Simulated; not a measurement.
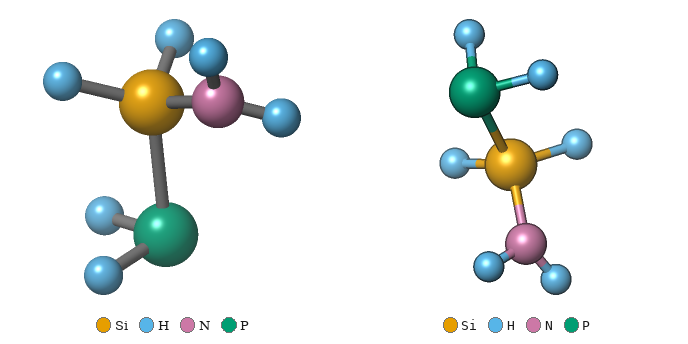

Both panels show the same species.

Computed geometry: PBE0-D4/def2-TZVP optimisation.

> What is the molecular formula?

H₆NPSi, 9 atoms: 6 hydrogen, 1 nitrogen, 1 phosphorus and 1 silicon.

> What is the point group of this geometry?

C1.

The parts below concern this one geometry. Atoms keep their numbers from picture to picture.

## Geometry

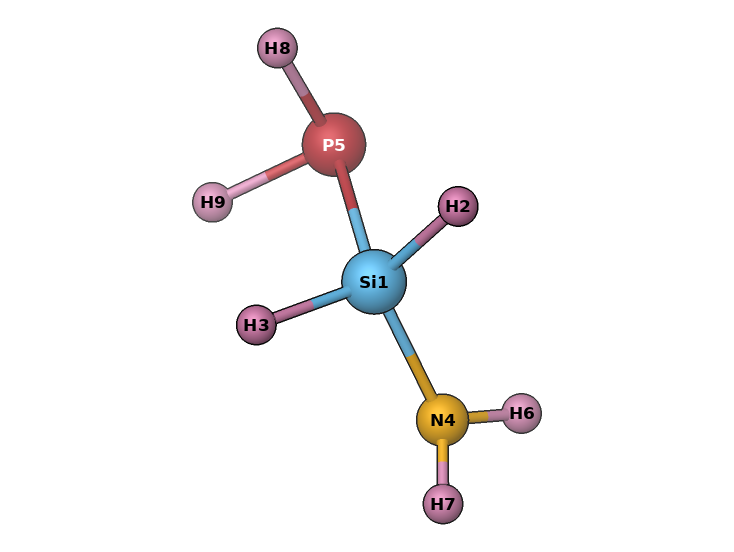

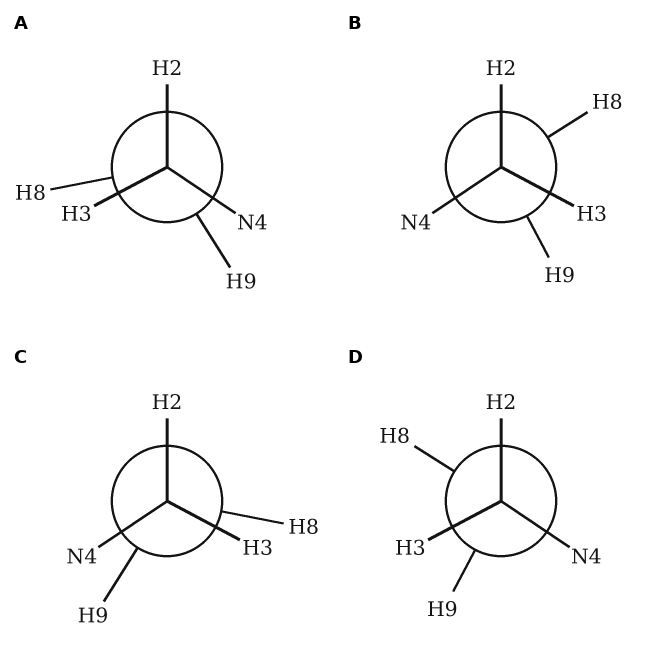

Distant atoms are faded towards the background colour. Bonds that would overlap in a projection are set slightly apart.

> Which Newman projection shows the view along Si1–P5, with Si1 in front?

D. The torsion angle N4–Si1–P5–H8 is 178°, antiperiplanar (anti).

## Electronic properties

Method: RKS PBE0-D4/def2-TZVPP.

> Estimate the LUMO energy (Kohn–Sham orbital).

0.21 eV.

> What is the HOMO energy (Kohn–Sham orbital)?

−7.21 eV.

> Give the dispersion correction at this level.

−14.5 kJ/mol.

## Vibrations

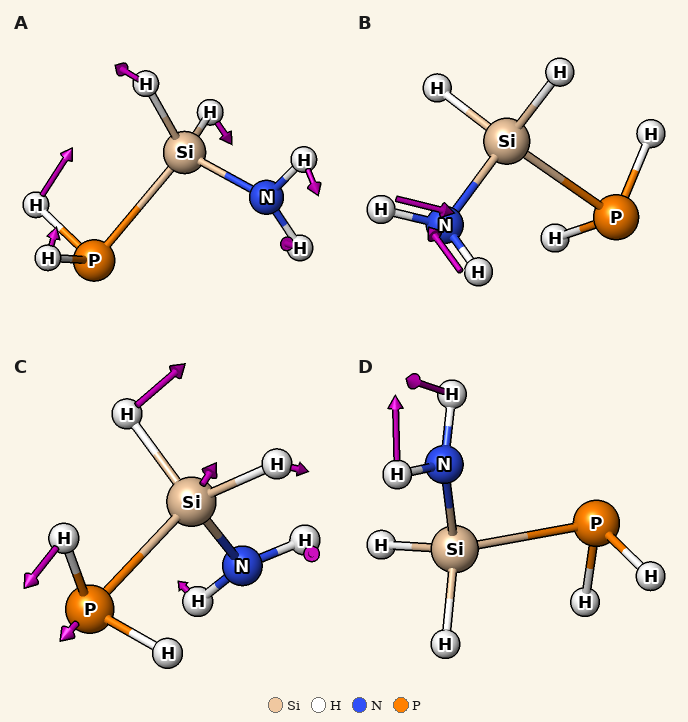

4 normal modes of one molecule or complex, as arrows. Harmonic vibrations computed with RKS PBE0-D4/def2-TZVP at a stationary point of the same level.

> Match the panels to the wavenumbers 449 cm⁻¹, 624 cm⁻¹, 1580 cm⁻¹, 3603 cm⁻¹.

A: 624 cm⁻¹, angle bending
B: 3603 cm⁻¹, in-phase stretching of 2 N–H bonds
C: 449 cm⁻¹
D: 1580 cm⁻¹, angle bending

## Dipole moment

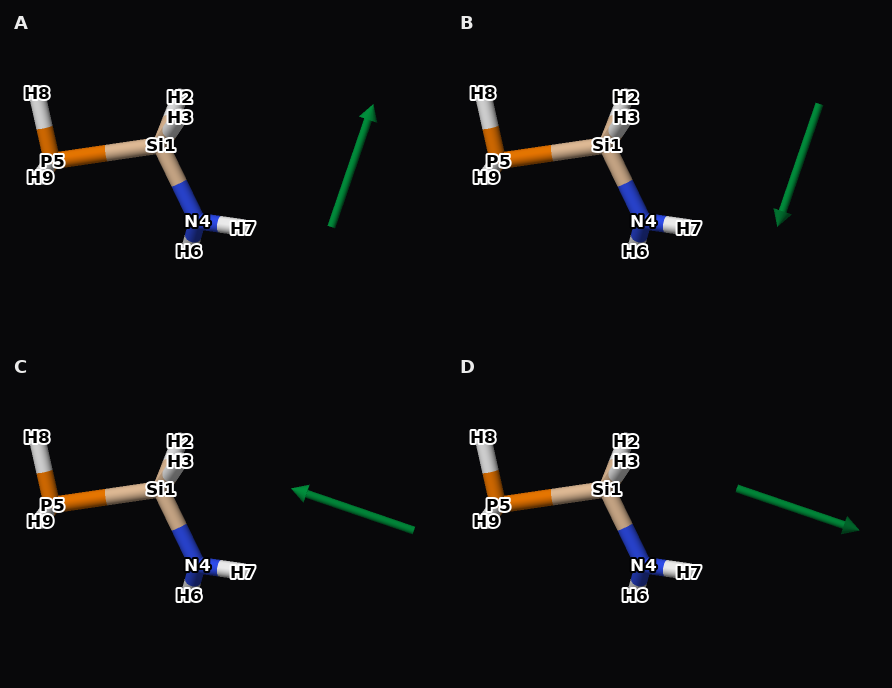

The same molecule four times, each with an arrow. Method: RKS PBE0-D4/def2-TZVP.

> Which arrow points along the dipole moment, from the negative to the positive end?

D. The dipole moment is 1.35 D; it points from the side of H8 to the side of H7 (the outermost atoms at the two ends).

Wall times with 9 atoms in the input: PBE0-D4/def2-TZVPP, 2.8 s; PBE0-D4/def2-TZVP relaxation, 14 s; PBE0-D4/def2-TZVP vibrational analysis, 53 s. They ran on 4 threads of Arm Neoverse V1. Launch command: `dft run in.yaml --threads 4 --pin off --events-out ev --progress --plain --max-ram 9574MiB`. This isn't a like-for-like benchmark. The hosts were shared, and the program was a development build.
